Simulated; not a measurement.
# Counting the atoms in a cell of SnGe

SnGe, cubic, space group Fm3̄m (No. 225), with a = 5.704 Å. This is the relaxed structure, by PBEsol.

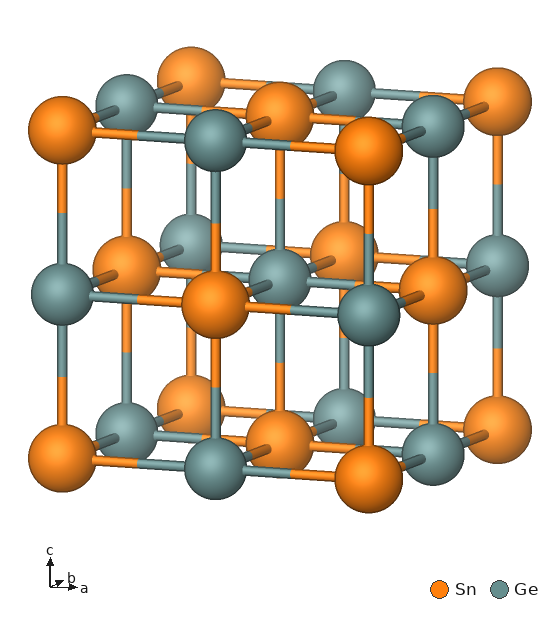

An atom on a face belongs half to this cell, one on an edge a quarter and one at a corner an eighth, since the neighbouring cells share it. That gives:

```
element        place  drawn  share of each  atoms
     Sn  at a corner      8            1/8      1
     Sn    on a face      6            1/2      3
     Ge   on an edge     12            1/4      3
     Ge       inside      1              1      1
```

So the cell holds 4 Sn and 4 Ge, which is four formula units of SnGe.

Its volume is 185.57 Å³ and the atoms in it weigh 765.36 u, so the density is 765.36 × 1.6605 / 185.57 = 6.85 g/cm³.

This arrangement was built for the calculation; it isn't taken from a measured crystal.

The run (cell relaxation, PBEsol, SnGe, 2 atoms, k-mesh 12×12×12, cutoff 420 eV) took 6.5 s on 4 threads of Arm Neoverse N1, shared host.
